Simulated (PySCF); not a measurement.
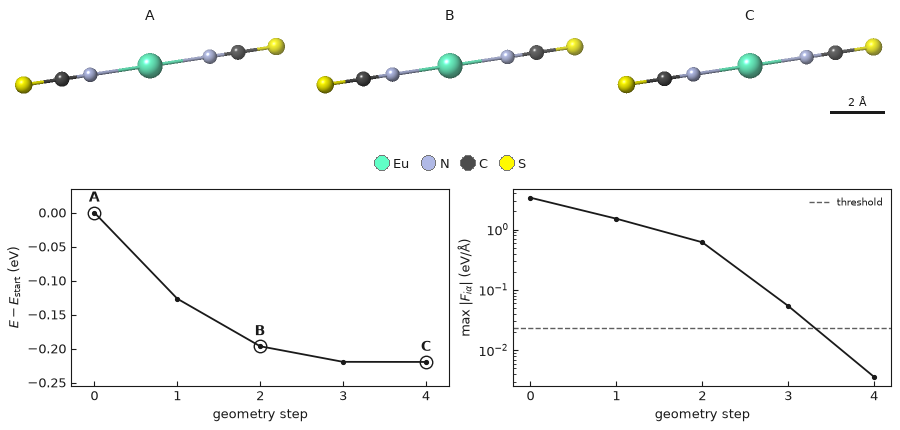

Frames of a relaxation of EuC2N2S2, marked on the history of the run. Style: ball-and-stick. Shown at a tilt.

Method: RKS BP86, Eu lcecp-0-SVP with ECP53, N def2-SVP, C def2-SVP, S def2-SVP; non-relativistic Hamiltonian with scalar-relativistic core potentials; density fitting in PySCF.

The input:
```
mol = gto.M(atom='''
Eu     0.00000     0.00000     0.00000
N      0.00000     0.00000     2.51570
C      0.00000     0.00000     3.70560
S      0.00000     0.00000     5.31560
N      0.00000     0.00000    -2.51570
C      0.00000     0.00000    -3.70560
S      0.00000     0.00000    -5.31560''',
    basis={'Eu': 'lcecp-0-SVP', 'N': 'def2-SVP', 'C': 'def2-SVP', 'S': 'def2-SVP'},
    ecp={'Eu': 'lcecp-0-SVP'},
    charge=0, spin=0)
mf = dft.RKS(mol, xc='B88,P86')
mf.grids.atom_grid = (50, 194)  # f atoms: at least (60, 302), unpruned
mf = mf.density_fit()  # Eu AutoAux, N def2-universal-JKFIT, C def2-universal-JKFIT, S def2-universal-JKFIT
mf.conv_tol = 1e-08; mf.max_cycle = 55
mf.kernel(dm0)
# quasi-Newton relaxation in Cartesian coordinates to a largest gradient under 0.00045 Eh/bohr, steps kept in the point group
```

Launched with:
```bash
OMP_NUM_THREADS=2 python run.py
```

**Describe the path.**

The largest moves after the best rigid fit, 0.14 Å, are those of N2 and N5. Largest moves by element: N 0.14 Å, S 0.12 Å, C 0.11 Å. Eu stays in place. Near-neighbour distances that change, for instance: Eu1–N2 2.516 → 2.381 Å, N2–C3 1.190 → 1.216 Å, C3–S4 1.610 → 1.604 Å. Over 4 geometry steps the energy falls by 0.220 eV. Largest force component: 3.4 eV/Å at the start, 0.0036 eV/Å at the end. From step 0 to 2: N atoms move most (0.09 Å), energy −0.197 eV. From step 2 to 4: S atoms move most (0.05 Å), energy −0.023 eV.

The PySCF run behind this (7 atoms in its input) took 22 s on 2 threads of Arm Neoverse V2. The host was shared with other jobs.
